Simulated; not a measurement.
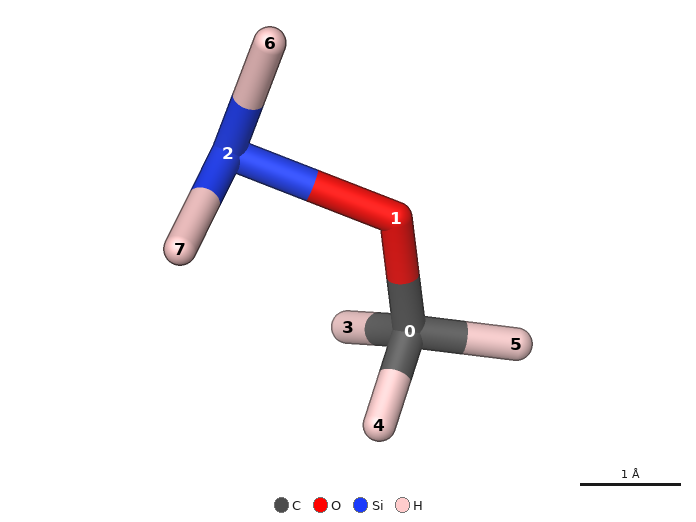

Starting geometry of the run. Atoms are numbered from 0, in the order of the input.

Input:

```yaml
crystal:
  periodic: [false, false, false]
  atoms:
    - {symbol: C, position_ang: [-0.801412, 1.202902, -0.163114]}
    - {symbol: O, position_ang: [-0.185408, 0.181896, 0.546809]}
    - {symbol: Si, position_ang: [0.637658, -1.107948, -0.438587]}
    - {symbol: H, position_ang: [-1.364806, 0.828958, -1.063332]}
    - {symbol: H, position_ang: [-0.074014, 1.969966, -0.548965]}
    - {symbol: H, position_ang: [-1.529178, 1.745467, 0.489819]}
    - {symbol: H, position_ang: [1.223603, -1.843804, 0.809519]}
    - {symbol: H, position_ang: [1.998139, -0.343706, -0.692845]}
basis:
  gaussian: {orbitals: def2-TZVPD}
total_charge: -1
hamiltonian: {xc: pbe0, dispersion: d4}
relax: {f_tol: 0.005, max_steps: 200}
```

It was started with:

```sh
dft run in.yaml --threads 2 --pin off --events-out ev --progress --plain --max-ram 4352MiB
```

Output (its end):

```
mean field -11037.96871014 eV, -405.6378682937 hartree, gradient 2.6e-5 eV, S^2 0.000000; 1 other end points of the search recorded, 0 dependent functions left out
the calculation of the forces begins
reference -11037.96874584 eV, -405.6378696057 hartree; 17, 17 occupied and 148, 148 virtual orbitals, 909 factors
Total energy: -11038.10397796 eV, -405.6428392945 hartree
Atom 0 at    -0.796788     1.194873    -0.170002 Å, force     0.003180    -0.002684     0.000915 eV/Å
Atom 1 at    -0.160970     0.186547     0.524644 Å, force    -0.000800     0.003453    -0.002680 eV/Å
Atom 2 at     0.639214    -1.055929    -0.423276 Å, force     0.000995    -0.000026     0.001201 eV/Å
Atom 3 at    -1.367735     0.813819    -1.037839 Å, force     0.000173    -0.000219    -0.000198 eV/Å
Atom 4 at    -0.090246     1.949929    -0.563802 Å, force    -0.000389    -0.000542     0.000783 eV/Å
Atom 5 at    -1.500125     1.723508     0.492245 Å, force    -0.001598     0.000412     0.000831 eV/Å
Atom 6 at     1.178156    -1.839896     0.790259 Å, force    -0.000909    -0.000744     0.000148 eV/Å
Atom 7 at     2.003077    -0.339119    -0.672924 Å, force    -0.000653     0.000350    -0.001001 eV/Å
Dipole moment:    -0.441369     0.798199     0.201072 e Å
```

Time and hardware: the PBE0-D4/def2-TZVPD run behind this (8 atoms in its input) needed 34 s of wall time on 2 threads of Arm Neoverse V2. The host was shared, so the time is rough. The program was a development build.
